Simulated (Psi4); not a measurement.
# Be2H4 ((HBe-mu-H)2) at EOM-CC2/6-31G(d) (spherical functions, sweep point 8)

Aim: the excited states of Be2H4 ((HBe-mu-H)2). Input form: a Python script.

The calculation is run with Psi4 1.11.

4 further runs of the same task are left out: 4 set aside as unsound or not needed.

## Step 1: The molecule

Be2H4: 6 atoms, total charge 0, spin state singlet. The shape comes from GFN2-xTB, which is rough for such elements, and wasn't checked as a minimum.

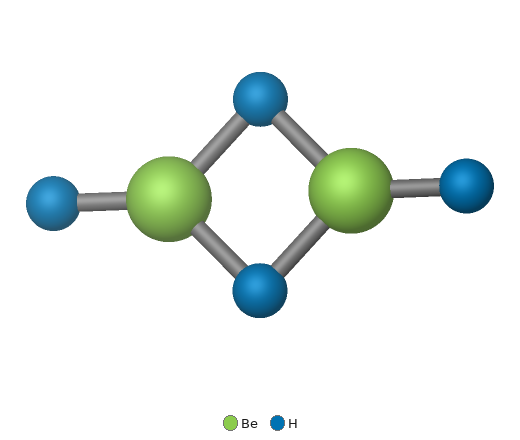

The structure, seen from a chosen angle (beryllium green, hydrogen blue).

## Step 2: The excited states at EOM-CC2/6-31G(d) (spherical functions, sweep point 8)

job.py reads:

```python
import psi4

psi4.set_memory(1600000000)
psi4.set_num_threads(1)
psi4.core.set_output_file('psi4.out', False)

mol = psi4.geometry("""
0 1
Be    -0.467270     0.905320     0.084100
H     -1.048410     2.053320     0.200840
H     -0.946290    -0.489430     0.077920
Be     0.466060    -0.904900    -0.086820
H      1.050010    -2.053650    -0.189130
H      0.945900     0.489340    -0.086910
symmetry c1
""")

psi4.set_options(dict(puream=True, scf_type='pk', num_frozen_docc=0, roots_per_irrep=[2]))

result = psi4.energy("eom-cc2/6-31G*")
print('E =', round(result, 9))
```

Run with:

```bash
$ python job.py
```

psi4.out:

```text
[...]
  Running in c1 symmetry.
[...]
  Nuclear repulsion =   15.606801799951471
[...]
  Multiplicity = 1
[...]
  Nalpha       = 6
  Nbeta        = 6
[...]
    Number of basis functions: 36
[...]
   @RHF iter   1:   -31.56218638828752   -8.46750e-01   2.16225e-03 DIIS/ADIIS
[...]
   @RHF iter   8:   -31.56839213702003   -1.35714e-12   2.52458e-09 DIIS
[...]
    Orbital Energies [Eh]
    ---------------------
    Doubly Occupied:
       1A     -4.676758     2A     -4.676062     3A     -0.642586
       4A     -0.467479     5A     -0.464248     6A     -0.448357
[...]
  @RHF Final Energy:   -31.56839213702003
   => Energetics <=
    Nuclear Repulsion Energy =             15.6068017999514712
    One-Electron Energy =                 -71.5994080219184497
    Two-Electron Energy =                  24.4242140849469536
    Total Energy =                        -31.5683921370200267
[...]
 Multipole Moments:
 ------------------------------------------------------------------------------------
     Multipole            Electronic (a.u.)      Nuclear  (a.u.)        Total (a.u.)
 ------------------------------------------------------------------------------------
 L = 1.  Multiply by 2.5417464519 to convert [e a0] to [Debye]
 Dipole X            :         -0.0062917            0.0030983           -0.0031934
 Dipole Y            :          0.0027437           -0.0010754            0.0016682
 Dipole Z            :         -0.0157327            0.0069647           -0.0087680
 Magnitude           :                                                    0.0094794
[...]
      * MP2 total energy                      =  -31.657095104486523
[...]
                     Excitation Energy              Total Energy
[...]
```

Standard output:

```text
E = -31.435638526
```

It took 4.8 s on 1 thread of Intel Xeon Platinum 8488C (Sapphire Rapids), shared host; peak memory 0.2 GiB.

The roots found:

```
excited state  energy (eV)
            1        6.016
            2        6.048
```

## Step 3: Results

Level: EOM-CC2/6-31G* (spherical functions, sweep point 8).

| quantity | value |
| --- | --- |
| ground-state or mean-field energy | -31.65791 Eh |
| HOMO energy (Hartree–Fock orbitals) | -12.20 eV |
| LUMO energy (Hartree–Fock orbitals) | 0.95 eV |
| HOMO–LUMO gap (Hartree–Fock orbitals) | 13.15 eV |
| T1 diagnostic | 0.008 |
| lowest excitation energy | 6.02 eV |

In words: The basis has no diffuse functions, so Rydberg states are missing or pushed up, and the true lowest state may lie lower.
